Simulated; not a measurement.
# Geometry relaxation of Ge

- system: Ge (1 atom in the cell)
- method: DFT, LDA, plane waves, PAW, no spin polarisation

The structure was built on a prototype by a generator; it need not be a known phase.

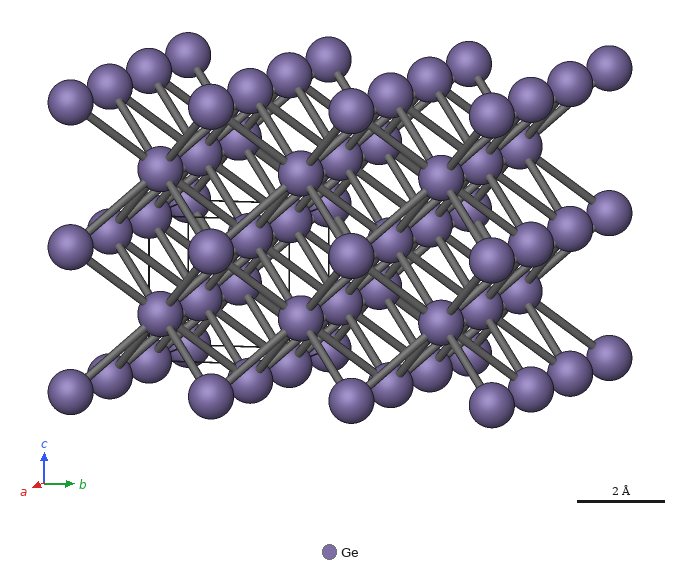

**Figure 1.** The structure as given in the input (ball-and-stick view of the cell 2 times as large as that of the calculation, set on its symmetry axes, repeated 3 × 3 × 2, seen slightly off an axis). An atom can appear more than once, as a periodic image. Near neighbours in the periodic cell (some may lie outside the picture): Ge has 8 Ge at 2.91 Å.

Results in brief

- outcome: converged
- space group (tolerance 0.01 Å): Im-3m (229)
- electrons treated: 14
- free energy: −4215.4147 eV
- Fermi energy: 11.567 eV
- pressure: 0.00 GPa
- final volume: 17.90 Å³
- largest force (length of the vector) at the end: under 0.001 eV/Å
- final cell: a = 2.854 Å, b = 2.854 Å, c = 2.854 Å, α = 109.47°, β = 109.47°, γ = 109.47°
- hardware: 1 thread of Arm Neoverse V1, 24 GiB of memory available, shared host
- wall time: 9.3 s
- peak memory: 0.31 GiB

Notes

Settings chosen away from the usual ones: accuracy = "low". These settings are looser than, or depart from, a standard set-up, so the numbers are not reference values for this system. The input asks for low accuracy.

Input
```yaml
crystal:
  lattice:
    - [-1.6809877034, 1.6809877034, 1.6809877034]
    - [1.6809877034, -1.6809877034, 1.6809877034]
    - [1.6809877034, 1.6809877034, -1.6809877034]
  atoms:
    - { symbol: Ge, position: [0.0, 0.0, 0.0] }
kpoints:
  mp_grid: { grid: [18, 18, 18] }
scf:
  occupations: { method: fermi_dirac, width: 0.1 }
hamiltonian:
  xc: lda
  pseudopotentials: { kind: paw }
output:
  forces: true
  stress: true
relax:
  f_tol: 0.005
  max_steps: 40
  cell: {}
accuracy: low
```

Launched with:
```bash
dft run input.yaml --threads 1 --pin off --max-ram 2048MiB --backend cpu --events-out ev --progress --plain --runs-dir out
```

Log
```
The last accepted step is kept in [file] (removed where the run ends without a failure and the disk answers)
Engine: dft, aarch64-unknown-linux-gnu
Pseudopotentials: kind: paw
Pseudopotential: Ge, paw, valence charge 14, recommended cutoff 420 eV (normal), Ge.paw
Functional definition: SPW92
  exchange = slater_x
  correlation = pw_c
Crystal: 1 atoms, lattice volume = 19.000 Å³
Basis set: ecut = 420 eV, 369 PW (Γ)
Bands: 11, of which v1, the nominal top of the filled ones, is band 7 counted from 1 (6 counted from 0)
Symmetry: 48 space group operations
Space group: Im-3m (ITA 229), of the structure as read, at distance tolerance 2.7e-5 Å
k-points: 195 of 5832
Non-local potential: Ge, projectors of the file, l = 0: 2, l = 1: 2, l = 2: 3, l = 3: 1
PAW form: soft (Blöchl's): semilocal exchange-correlation on the pseudo side does not see the compensation charge
PAW frozen core: Ge, regenerated for the run's functional, and the local potential with it (the file was generated under x = pbe(κ = 0.804, μ = 0.2195149727645171), c = pbe(β = 0.06672455060314922))
PAW one-centre angular grid: Ge, 590 points (default); XC on 64 Gauss nodes
Initial density: superposition of atomic densities (neutral atoms: chi_scale 0, normalization atom), corrected by the library's trained network
Initial wavefunctions: pseudopotential atomic-orbital guess
Functional: x = slater, c = lda
SCF iter   1: F=—  HF=-4215.401737 eV  |F-HF|=—  |Δ(HF+E_count)|=         —  Δρ=4.91e-3  dr2=2.41e-3  ethr=1.77e-3  ⟨swp⟩=5.1  Hψ=11865  notcnv=0
preconditioner: auto → none  [metal: Δε(μ)=0.062 eV  Ē_g=27.090 eV  σ=0.100 eV  W_gap=0.15  n_scr=0 (ndim 8)  ℏωp=31.9 eV  f_vac=0.000  D(μ)=0.57/eV (n_scr^D=0)]
SCF iter   2: F=—  HF=-4215.400458 eV  |F-HF|=—  |Δ(HF+E_count)|=   1.28e-3  Δρ=2.02e-3  dr2=4.30e-4  ethr=1.72e-5  ⟨swp⟩=2.0  Hψ=4831  notcnv=0
SCF iter   3: F=—  HF=-4215.400284 eV  |F-HF|=—  |Δ(HF+E_count)|=   1.74e-4  Δρ=2.00e-4  dr2=2.55e-6  ethr=3.07e-6  ⟨swp⟩=2.2  Hψ=2471  notcnv=0
SCF iter   4: F=—  HF=-4215.400283 eV  |F-HF|=—  |Δ(HF+E_count)|=   9.67e-7  Δρ=1.81e-5  dr2=2.35e-8  ethr=1.82e-8  ⟨swp⟩=2.0  Hψ=3208  notcnv=0
iter 5 did not close the SCF: its close was put off for the readings that it lacked (scf_convergence_deferred on its scf_iter line)
SCF iter   5: F=-4215.400283 eV  HF=-4215.400283 eV  |F-HF|=1.54e-8  |Δ(HF+E_count)|=   4.06e-8  Δρ=8.83e-6  dr2=9.58e-9  ethr=1.68e-10  ⟨swp⟩=2.0  Hψ=3538  notcnv=0
SCF iter   6: F=-4215.400283 eV  HF=-4215.400283 eV  |F-HF|=1.64e-10  |Δ(HF+E_count)|=   6.87e-9  Δρ=1.04e-6  dr2=1.14e-10  ethr=6.84e-11  ⟨swp⟩=1.0  Hψ=6417  notcnv=0
SCF 1 converged in 6 iterations: F = -4215.400283 eV  dr2 = 1.14e-10
  greatest PAW one-centre occupation: 0.998 electrons in one spin orbital (limit 2), on the Ge atom at site 0 (counted from 0), in its partial waves of l = 2
relax step   1: F+E_penalty+E_count = -4215.40028318 eV  Δ(F+E_penalty+E_count) = +0.000e0 eV  max|allowed force component| = 0.000e0 eV/Å  Δτ_max = 0.0000 Å  P = -4.016 GPa  Ω = 19.000 Å³  (6 SCF iters, dr2 threshold 1.00e-7 eV, accepted)
Crystal: 1 atoms, lattice volume = 17.524 Å³
Basis set: ecut = 420 eV, 321 PW (Γ)
Initial density: handed on by an earlier stage of this run
Initial wavefunctions: those handed on with the density
iter 1 solved again at ethr=1.71e-6 eV; its pass at ethr=3.10e-3 eV (dr2=2.39e-4 eV) is discarded
SCF iter   1: F=—  HF=-4215.412992 eV  |F-HF|=—  |Δ(HF+E_count)|=         —  Δρ=1.64e-3  dr2=2.47e-4  ethr=1.71e-6  ⟨swp⟩=1.9  Hψ=17019  notcnv=0
preconditioner: auto → none  [metal: Δε(μ)=0.021 eV  Ē_g=27.576 eV  σ=0.100 eV  W_gap=0.05  n_scr=0 (ndim 8)  ℏωp=33.2 eV  f_vac=0.000  D(μ)=0.60/eV (n_scr^D=0)]
SCF iter   2: F=—  HF=-4215.413039 eV  |F-HF|=—  |Δ(HF+E_count)|=   4.68e-5  Δρ=8.44e-4  dr2=4.76e-5  ethr=1.71e-6  ⟨swp⟩=2.0  Hψ=3315  notcnv=0
SCF iter   3: F=—  HF=-4215.413076 eV  |F-HF|=—  |Δ(HF+E_count)|=   3.69e-5  Δρ=1.22e-4  dr2=1.64e-6  ethr=3.40e-7  ⟨swp⟩=2.0  Hψ=3120  notcnv=0
SCF iter   4: F=—  HF=-4215.413075 eV  |F-HF|=—  |Δ(HF+E_count)|=   1.12e-6  Δρ=3.28e-5  dr2=1.35e-7  ethr=1.17e-8  ⟨swp⟩=2.0  Hψ=3522  notcnv=0
SCF iter   5: F=-4215.413074 eV  HF=-4215.413074 eV  |F-HF|=1.21e-10  |Δ(HF+E_count)|=   6.71e-8  Δρ=2.10e-6  dr2=3.12e-10  ethr=7.14e-10  ⟨swp⟩=4.0  Hψ=6064  notcnv=0
SCF 2 converged in 5 iterations: F = -4215.413074 eV  dr2 = 3.12e-10
relax step   2: F+E_penalty+E_count = -4215.41307445 eV  Δ(F+E_penalty+E_count) = -1.279e-2 eV  max|allowed force component| = 0.000e0 eV/Å  Δτ_max = 0.0000 Å  P = +1.717 GPa  Ω = 17.524 Å³  energy of the carried Pulay correction = +3.090e-4 eV  (5 SCF iters, dr2 threshold 1.00e-7 eV, accepted)
Crystal: 1 atoms, lattice volume = 17.942 Å³
iter 1 solved again at ethr=1.48e-7 eV; its pass at ethr=3.10e-3 eV (dr2=2.08e-5 eV) is discarded
SCF iter   1: F=—  HF=-4215.414951 eV  |F-HF|=—  |Δ(HF+E_count)|=         —  Δρ=5.09e-4  dr2=2.51e-5  ethr=1.48e-7  ⟨swp⟩=2.0  Hψ=16883  notcnv=0
preconditioner: auto → none  [metal: Δε(μ)=0.008 eV  Ē_g=27.465 eV  σ=0.100 eV  W_gap=0.02  n_scr=0 (ndim 8)  ℏωp=32.8 eV  f_vac=0.000  D(μ)=0.60/eV (n_scr^D=0)]
SCF iter   2: F=—  HF=-4215.414955 eV  |F-HF|=—  |Δ(HF+E_count)|=   3.61e-6  Δρ=2.60e-4  dr2=4.75e-6  ethr=1.48e-7  ⟨swp⟩=2.1  Hψ=3348  notcnv=0
SCF iter   3: F=—  HF=-4215.414958 eV  |F-HF|=—  |Δ(HF+E_count)|=   3.38e-6  Δρ=3.68e-5  dr2=1.56e-7  ethr=3.39e-8  ⟨swp⟩=2.0  Hψ=3120  notcnv=0
SCF iter   4: F=-4215.414958 eV  HF=-4215.414958 eV  |F-HF|=6.67e-9  |Δ(HF+E_count)|=   1.07e-7  Δρ=1.01e-5  dr2=1.32e-8  ethr=7.14e-10  ⟨swp⟩=4.0  Hψ=6804  notcnv=0
SCF 3 converged in 4 iterations: F = -4215.414958 eV  dr2 = 1.32e-8
relax step   3: F+E_penalty+E_count = -4215.41495826 eV  Δ(F+E_penalty+E_count) = -1.884e-3 eV  max|allowed force component| = 0.000e0 eV/Å  Δτ_max = 0.0000 Å  P = -0.163 GPa  Ω = 17.942 Å³  energy of the carried Pulay correction = +2.191e-4 eV  (4 SCF iters, dr2 threshold 1.00e-7 eV, accepted)
Crystal: 1 atoms, lattice volume = 17.905 Å³
iter 1 solved again at ethr=1.56e-9 eV; its pass at ethr=3.10e-3 eV (dr2=2.18e-7 eV) is discarded
SCF iter   1: F=—  HF=-4215.414986 eV  |F-HF|=—  |Δ(HF+E_count)|=         —  Δρ=4.59e-5  dr2=2.45e-7  ethr=1.56e-9  ⟨swp⟩=2.0  Hψ=15729  notcnv=0
preconditioner: auto → none  [metal: Δε(μ)=0.009 eV  Ē_g=27.466 eV  σ=0.100 eV  W_gap=0.02  n_scr=0 (ndim 8)  ℏωp=32.8 eV  f_vac=0.000  D(μ)=0.60/eV (n_scr^D=0)]
SCF iter   2: F=-4215.414986 eV  HF=-4215.414986 eV  |F-HF|=5.55e-9  |Δ(HF+E_count)|=   2.85e-8  Δρ=2.16e-5  dr2=3.85e-8  ethr=4.75e-10  ⟨swp⟩=2.0  Hψ=7598  notcnv=0
SCF 4 converged in 2 iterations: F = -4215.414986 eV  dr2 = 3.85e-8
relax step   4: F+E_penalty+E_count = -4215.41498561 eV  Δ(F+E_penalty+E_count) = -2.735e-5 eV  max|allowed force component| = 0.000e0 eV/Å  Δτ_max = 0.0000 Å  P = -0.005 GPa  Ω = 17.905 Å³  energy of the carried Pulay correction = +2.270e-4 eV  (2 SCF iters, dr2 threshold 6.65e-8 eV, accepted)
Initial wavefunctions: pseudopotential atomic-orbital guess (no wavefunctions were taken with the density)
iter 1 solved again at ethr=2.08e-8 eV; its pass at ethr=3.10e-3 eV (dr2=2.91e-6 eV) is discarded
SCF iter   1: F=—  HF=-4215.414740 eV  |F-HF|=—  |Δ(HF+E_count)|=         —  Δρ=4.63e-5  dr2=1.31e-7  ethr=2.08e-8  ⟨swp⟩=3.0  Hψ=17098  notcnv=0
preconditioner: auto → none  [metal: Δε(μ)=0.009 eV  Ē_g=27.467 eV  σ=0.100 eV  W_gap=0.02  n_scr=0 (ndim 8)  ℏωp=32.8 eV  f_vac=0.000  D(μ)=0.60/eV (n_scr^D=0)]
SCF iter   2: F=—  HF=-4215.414741 eV  |F-HF|=—  |Δ(HF+E_count)|=   1.02e-7  Δρ=3.80e-5  dr2=1.32e-7  ethr=9.39e-10  ⟨swp⟩=2.0  Hψ=3418  notcnv=0
SCF iter   3: F=—  HF=-4215.414741 eV  |F-HF|=—  |Δ(HF+E_count)|=   3.26e-8  Δρ=8.00e-6  dr2=3.54e-9  ethr=9.39e-10  ⟨swp⟩=2.4  Hψ=3310  notcnv=0
SCF iter   4: F=—  HF=-4215.414741 eV  |F-HF|=—  |Δ(HF+E_count)|=   4.62e-9  Δρ=1.30e-6  dr2=1.46e-10  ethr=2.53e-11  ⟨swp⟩=2.0  Hψ=3120  notcnv=0
SCF iter   5: F=-4215.414741 eV  HF=-4215.414741 eV  |F-HF|=0.00e0  |Δ(HF+E_count)|=  1.36e-11  Δρ=3.76e-8  dr2=4.96e-14  ethr=1.00e-12  ⟨swp⟩=4.0  Hψ=8135  notcnv=0
SCF 5 converged in 5 iterations: F = -4215.414741 eV  dr2 = 4.96e-14
relax step   5: F+E_penalty+E_count = -4215.41474052 eV  Δ(F+E_penalty+E_count) = +2.451e-4 eV  max|allowed force component| = 0.000e0 eV/Å  Δτ_max = 0.0000 Å  P = +0.002 GPa  Ω = 17.905 Å³  stress off target by 2.37e-3 GPa  SCF on the basis re-selected at this cell (its energy is not comparable with the rows above)  (5 SCF iters)
```

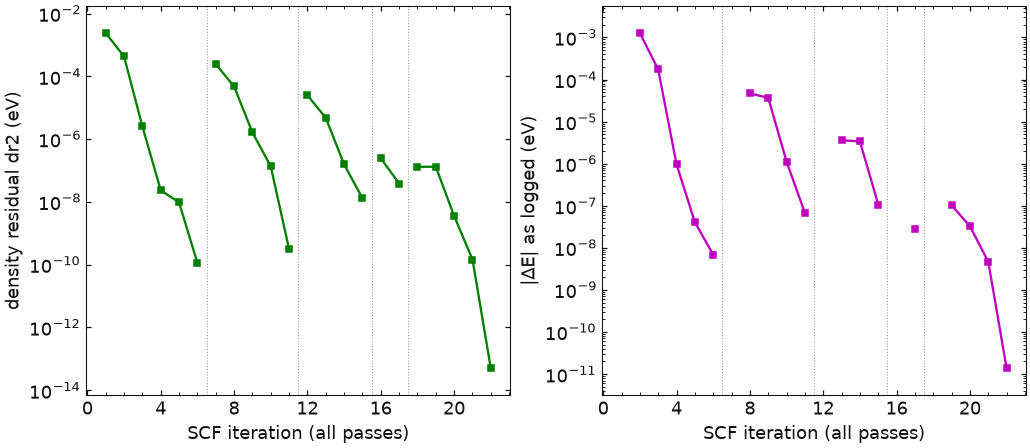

**Figure 2.** Convergence of the self-consistent field: density residual dr2 and size of the energy change against the SCF iteration. The dotted lines part the SCF passes of the relaxation: geometry steps, rejected trials and re-solves on a re-selected basis. The 5 passes take 2 to 6 iterations each, 22 in all.

```
basis re-selected at this cell: Δ(F+E_penalty+E_count) = +2.451e-4 eV, ΔP = +0.008 GPa vs the last step (what re-selecting the basis moved, of the pressure what is left beyond the Pulay correction that the steps carried, after the strain that the cell walked since its last selection, with what the two solves' SCF thresholds leave and, on support functions, any second-order correction that the steps lacked; it is no measure of the basis error at this ecutwfc). This SCF's stress stands 2.37e-3 GPa from its target on what of the cell is left free (relax.cell.stress_tol is 5.00e-2 GPa) and its largest allowed force component is 0.00e0 eV/Å (relax.f_tol is 5.00e-3 eV/Å): within both
SCF converged after 5 iterations
Free energy (F): -4215.414741 eV
Harris-Foulkes:  -4215.414741 eV  (|F-HF|=0.00e0)
Internal energy: -4215.396098 eV  (E = F + TS)
E sigma→0 (E₀):  -4215.405419 eV
Entropy (-TS):   -0.018642 eV (-18.642 meV/atom)
Fermi energy:    11.567263 eV
--- Per-component energies (eV) ---
  E_band       = -107.825840
  E_kinetic    = 111.586449
  E_local      = -2089.513378  (includes V_loc(G=0)·N_el)
  E_nonlocal   = 418.158581
  E_hartree    = 913.892683
  E_xc         = -75.782516
  E_vxc        = -65.757238  (∫ρ·V_xc dr)
  E_paw        = -1937.567005  (= ΣΔE_a)
  E_vpaw       = -310.085949  (= ΣTr[D̂ρ^β])
  E_aug_tail   = 0.000328  (compensation charges beyond the density's cutoff)
  E_ewald      = -1558.079566
  E_core_change = 1.908326  (= ΣΔE_core)
  E_smearing   = -0.018642  (= −TS)
  E_closure    = -0.000000  (closes the sum)
  Σ components = -4215.414741   (vs F -4215.414741, Δ=0.00e0)
--- Forces (eV/Å), atoms counted from 1 ---
  atom   1  Ge    -0.00000000     0.00000000    -0.00000000
  max |Σ_I F_I| component: 7.19e-32 eV/Å
--- Stress (GPa, compression-positive) ---
        0.002375       0.000000       0.000000
        0.000000       0.002375       0.000000
       -0.000000      -0.000000       0.002375
  P = ⅓ Tr σ = 0.0024 GPa (0.024 kbar)
--- Relaxed structure (4 steps of the walk, 4 accepted, 1 SCFs on fresh bases) ---
  F+E_penalty+E_count = -4215.41474052 eV   max|allowed force component| = 0.000e0 eV/Å   (the final SCF, on the basis selected at the relaxed cell)
  cell:  # Å, volume = 17.9046 Å³
    - [-1.648041575944222, 1.648041575944222, 1.648041575944222]
    - [1.648041575944222, -1.648041575944222, 1.648041575944222]
    - [1.648041575944222, 1.648041575944222, -1.648041575944222]
  atoms:
    - { symbol: Ge, position: [0.0, 0.0, 0.0] }
```

Trajectory as extended XYZ (Å, eV, eV/Å), 5 frames, from step=1 to step=5
```
1
Lattice="-1.6810 1.6810 1.6810 1.6810 -1.6810 1.6810 1.6810 1.6810 -1.6810" Properties=species:S:1:pos:R:3:forces:R:3 step=1 energy=-4215.40028 pressure_GPa=-4.02
Ge    0.0000    0.0000    0.0000    0.0000   0.0000   0.0000
1
Lattice="-1.6363 1.6363 1.6363 1.6363 -1.6363 1.6363 1.6363 1.6363 -1.6363" Properties=species:S:1:pos:R:3:forces:R:3 step=2 energy=-4215.41307 pressure_GPa=1.72
Ge    0.0000    0.0000    0.0000    0.0000   0.0000   0.0000
1
Lattice="-1.6492 1.6492 1.6492 1.6492 -1.6492 1.6492 1.6492 1.6492 -1.6492" Properties=species:S:1:pos:R:3:forces:R:3 step=3 energy=-4215.41496 pressure_GPa=-0.16
Ge    0.0000    0.0000    0.0000    0.0000   0.0000   0.0000
1
Lattice="-1.6480 1.6480 1.6480 1.6480 -1.6480 1.6480 1.6480 1.6480 -1.6480" Properties=species:S:1:pos:R:3:forces:R:3 step=4 energy=-4215.41499 pressure_GPa=-0.01
Ge    0.0000    0.0000    0.0000    0.0000   0.0000   0.0000
1
Lattice="-1.6480 1.6480 1.6480 1.6480 -1.6480 1.6480 1.6480 1.6480 -1.6480" Properties=species:S:1:pos:R:3:forces:R:3 step=5 energy=-4215.41474 pressure_GPa=0.00
Ge    0.0000    0.0000    0.0000    0.0000   0.0000   0.0000
```
